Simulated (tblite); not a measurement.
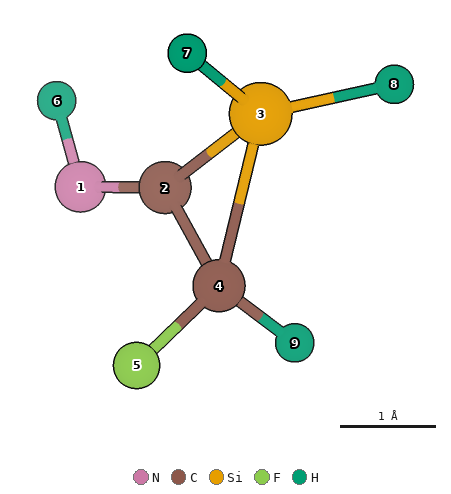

**Figure 1.** The structure (ball-and-stick view, seen at a tilt; atoms are numbered from 1 in the order of the input). Bond lengths as drawn: C–C 1.49 Å, C–F 1.37 Å, C–H 1.09 Å, C–N 1.25 Å, C–Si 1.89 to 1.93 Å, H–N 1.02 Å and H–Si 1.45 Å.

**Energy and gradient calculation, with input and output: C$_{2}$H$_{4}$FNSi**

System: C$_{2}$H$_{4}$FNSi, SMILES N=C1[SiH2]C1F.
Method: GFN1-xTB, U-SCC (tblite 0.8.0).

The geometry comes from this level: GFN2-xTB.

The input (script.py):
```python
import json
import numpy as np
from tblite.interface import Calculator

symbols = ["N", "C", "Si", "C", "F", "H", "H", "H", "H"]
numbers = np.array([7, 6, 14, 6, 9, 1, 1, 1, 1])
positions = np.array([  # bohr
    [-0.745610, 2.669219, -2.506457],
    [-0.399639, 0.821180, -1.086252],
    [1.573991, -1.803762, 0.336296],
    [-1.330802, 0.080068, 1.462024],
    [-1.372281, 1.882564, 3.332986],
    [0.336144, 2.757791, -4.097229],
    [4.045960, -1.062858, 1.245065],
    [1.029353, -4.441310, -0.155165],
    [-3.137134, -0.902892, 1.468733],
])

calc = Calculator("GFN1-xTB", numbers, positions, charge=0, uhf=0)
calc.set("accuracy", 0.1)
calc.add("spin-polarization", 1.0)
result = calc.singlepoint()

print(f"Energy: {result.get('energy'):.8f} Eh")
eps = np.atleast_2d(result.get("orbital-energies")) * 27.211386
occ = np.atleast_2d(result.get("orbital-occupations"))
filled = occ.sum(axis=0) if eps.shape[0] == 1 else occ[0]
homo = np.nonzero(filled > 0.5)[0].max()
print(f"HOMO {eps[0, homo]:.4f} eV")
if homo + 1 < eps.shape[1]:
    print(f"LUMO {eps[0, homo + 1]:.4f} eV, gap {eps[0, homo + 1] - eps[0, homo]:.4f} eV")
mu = result.get("dipole") * 2.541746
print(f"dipole: {np.linalg.norm(mu):.4f} D, components " + " ".join(f"{c:.4f}" for c in mu))
q = result.get("charges")
g = result.get("gradient")
print("atom     charge      dE/dx        dE/dy        dE/dz   (Eh/bohr)")
for i, s in enumerate(symbols):
    print(f"{s:<2}{i + 1:<3} {q[i]:9.4f} {g[i, 0]:12.7f} {g[i, 1]:12.7f} {g[i, 2]:12.7f}")
print(f"gradient norm {np.linalg.norm(g):.6f} Eh/bohr")
out = {k: np.asarray(result.get(k)).tolist() for k in ("energy", "gradient", "charges", "dipole", "orbital-energies", "orbital-occupations")}
out.update(symbols=symbols, positions=(positions * 0.529177210903).tolist())
json.dump(out, open("results.json", "w"))
```

Hardware: 1 thread of Intel Xeon @ 2.50GHz (Skylake/Cascade Lake), 189 GiB of memory available, shared host.

Launched with:
```bash
python script.py
```

What the program printed:
```
------------------------------------------------------------
  cycle        total energy    energy error   density error
------------------------------------------------------------
      1     -16.33530919139  -1.6478354E+01   4.0419906E-01
      2     -16.45377770001  -1.1846851E-01   2.2930590E-01
      3     -16.45794543390  -4.1677339E-03   1.0816788E-01
      4     -16.46294516742  -4.9997335E-03   1.2258446E-02
      5     -16.46327329909  -3.2813167E-04   2.2491453E-03
      6     -16.46328181884  -8.5197440E-06   7.5366414E-04
      7     -16.46328258013  -7.6129431E-07   2.5654116E-04
      8     -16.46328285629  -2.7616148E-07   3.6675733E-05
      9     -16.46328285624   5.2256866E-11   2.0153029E-05
     10     -16.46328285767  -1.4294912E-09   9.2151967E-06
     11     -16.46328285797  -2.9574920E-10   1.4054700E-06
------------------------------------------------------------

 total:                                   0.041 sec
Energy: -16.46328286 Eh
HOMO -10.5001 eV
LUMO -8.1700 eV, gap 2.3301 eV
dipole: 4.9788 D, components 2.5848 -3.7791 -1.9557
atom     charge      dE/dx        dE/dy        dE/dz   (Eh/bohr)
N 1     -0.3582    0.0105489   -0.0317019    0.0071827
C 2      0.0978   -0.0258242    0.0310495    0.0142395
Si3      0.2432    0.0135768   -0.0117246    0.0038451
C 4      0.1144   -0.0096651    0.0138552   -0.0266726
F 5     -0.2823    0.0066861   -0.0084134   -0.0019825
H 6      0.2014   -0.0004633    0.0036866    0.0018338
H 7     -0.0262    0.0006644    0.0034293    0.0003110
H 8     -0.0404   -0.0038113    0.0000415   -0.0003306
H 9      0.0504    0.0082877   -0.0002223    0.0015736
gradient norm 0.067600 Eh/bohr
```

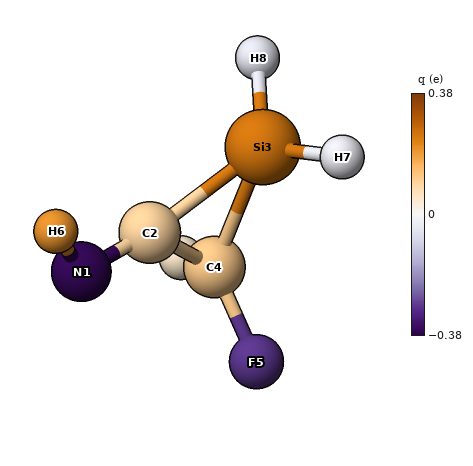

**Figure 2.** Mulliken charges, as the colour of each atom (ball-and-stick view, seen at a tilt; atoms are numbered from 1 in the order of the input). By element: N −0.36, C +0.10 to +0.11, Si +0.24, F −0.28 and H −0.04 to +0.20 e.

Key numbers:

- outcome: converged
- total energy: −16.463283 hartree
- basis functions: 33
- largest force: 2.202 eV/Å
- HOMO: −10.50 eV
- LUMO: −8.17 eV
- dipole moment: 4.98 D
- wall time: 0.77 s
- peak memory: 0.067 GiB
